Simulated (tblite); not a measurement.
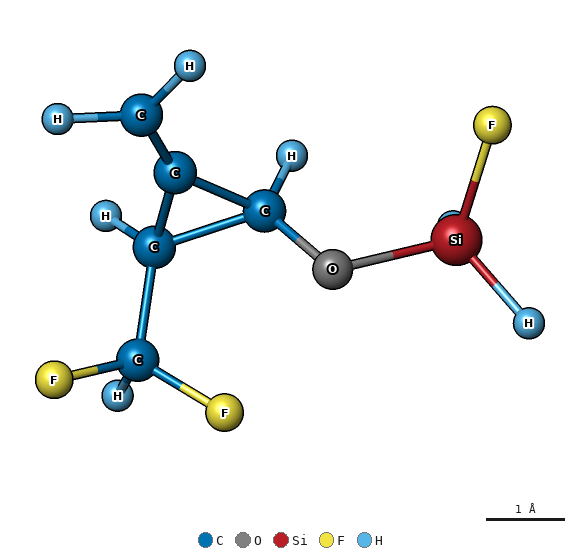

This is the input geometry for a relaxation of C5H7F3OSi. The picture is a ball-and-stick view, seen at a tilt.

Computed with tblite 0.8.0, GFN2-xTB geometry optimisation, gas phase.

```xyz
17

C    -0.4191    2.4947    0.1782
C    -0.4753    1.2017   -0.1157
C     0.2414   -0.1046   -0.4180
O     0.9666   -0.5397    0.6630
Si    2.4599   -1.1727    0.1230
F     3.5120    0.0890   -0.2796
C    -1.2663   -0.0097   -0.3437
C    -1.8785   -0.7883    0.7834
F    -2.7744   -0.0573    1.5360
F    -0.9730   -1.4486    1.5816
H     0.4941    3.0556    0.2627
H    -1.3849    3.0081    0.3335
H     0.6386   -0.1834   -1.4303
H     3.0576   -2.0605    1.1423
H     2.1616   -1.9003   -1.1177
H    -1.8851    0.0366   -1.2477
H    -2.4823   -1.6085    0.2875
```

> Predict the outcome.

The atom that moves furthest after the best rigid fit is F6 (2.70 Å). By element the largest moves are F 2.70 Å, H 2.41 Å, O 1.48 Å, C 0.79 Å, Si 0.35 Å. Among the contacts that change: O4–Si5 1.709 → 1.612 Å, Si5–F6 1.691 → 1.613 Å, C2–C3 1.520 → 1.464 Å, C8–H17 1.133 → 1.097 Å. Among the angles between lasting bonds that change: C3–O4–Si5 109.3° → 134.6°, O4–Si5–H14 111.0° → 100.6°, C2–C3–O4 111.4° → 121.8°. Among other motions, torsion angles change about C7–C8 by about 145°, C3–O4 by about 120°. After 268 geometry steps the energy has fallen by 29.0 kcal/mol. The run took 3.5 s on 1 thread of Arm Neoverse N1, on a shared host.

The structure at the end:

```xyz
17

C     0.0444    2.2223   -0.0181
C    -0.3739    1.0486   -0.4149
C    -0.1134   -0.2074   -1.1200
O     0.8722   -1.0812   -0.7090
Si    2.1976   -0.9466    0.1981
F     1.7824   -0.5363    1.7018
C    -1.3831   -0.0183   -0.2887
C    -1.5425   -0.7251    1.0293
F    -2.1656   -1.9194    0.8595
F    -2.3464   -0.0092    1.8594
H     0.9845    2.6280   -0.3541
H    -0.5412    2.8313    0.6507
H    -0.2453   -0.2512   -2.1979
H     2.6484   -2.3172    0.2126
H     3.0903    0.1281   -0.1960
H    -2.3199    0.0716   -0.8276
H    -0.5957   -0.9060    1.5535
```

The end point in the same view:

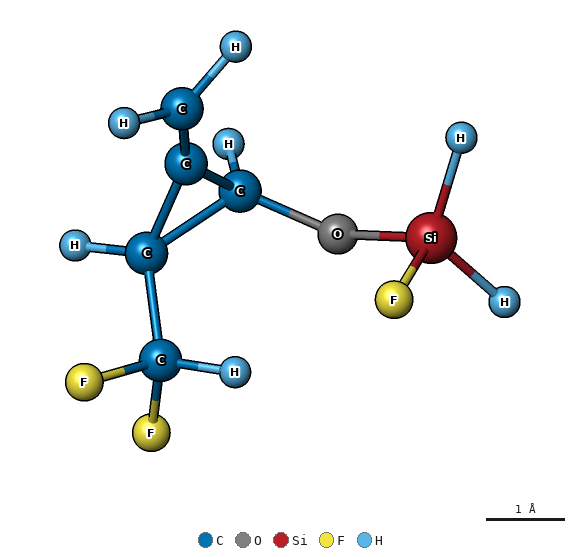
